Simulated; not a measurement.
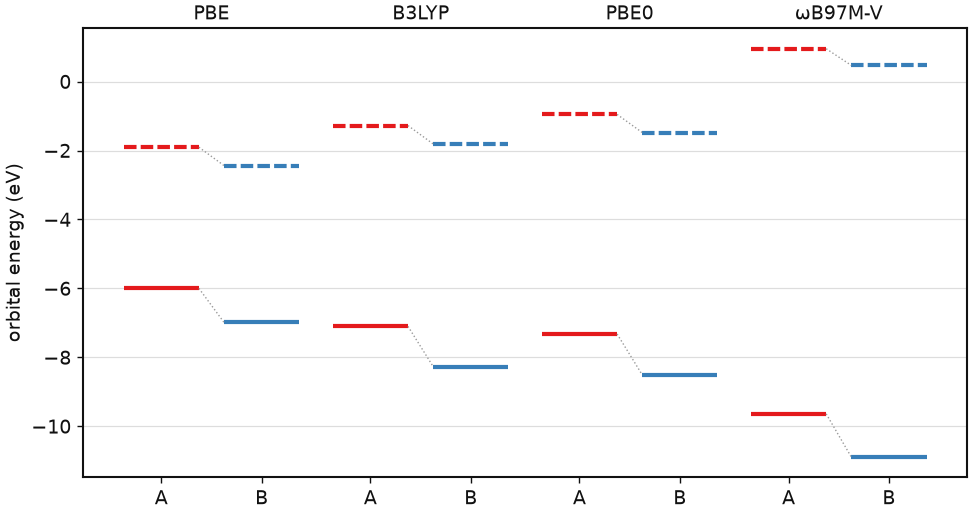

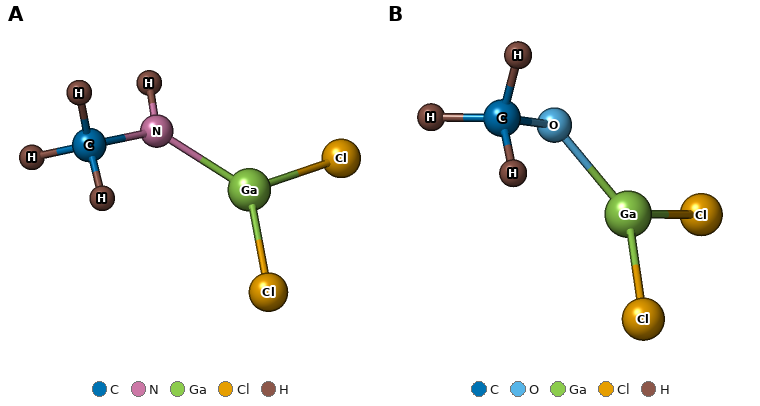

One change: A, CH₄Cl₂GaN (SMILES C[NH][Ga]([Cl])[Cl]), becomes B, CH₃Cl₂GaO (SMILES C[O][Ga]([Cl])[Cl]). CH₄N (bound through N) on Ga is replaced by CH₃O (bound through O). HOMO (solid) and LUMO (dashed) computed in def2-TZVPP at PBE0-D4/def2-TZVP geometries, both minima by their frequencies, gas phase. Empty levels above zero depend strongly on the basis.

**What does the change do to HOMO and LUMO?**

PBE: the HOMO falls by 0.99 eV, the LUMO falls by 0.53 eV, and the separation goes from 4.09 to 4.55 eV. B3LYP: the HOMO falls by 1.16 eV, the LUMO falls by 0.53 eV, and the separation goes from 5.83 to 6.46 eV. PBE0: the HOMO falls by 1.18 eV, the LUMO falls by 0.53 eV, and the separation goes from 6.37 to 7.03 eV. ωB97M-V: the HOMO falls by 1.25 eV, the LUMO falls by 0.48 eV, and the separation goes from 10.59 to 11.36 eV.

**Do the functionals agree on the effect?**

They agree on the direction for both levels; the HOMO shift lies between −1.25 and −0.99 eV and the LUMO shift between −0.53 and −0.48 eV, while the separations themselves differ by up to 6.8 eV between functionals.

Note: one conformer of each flexible molecule.
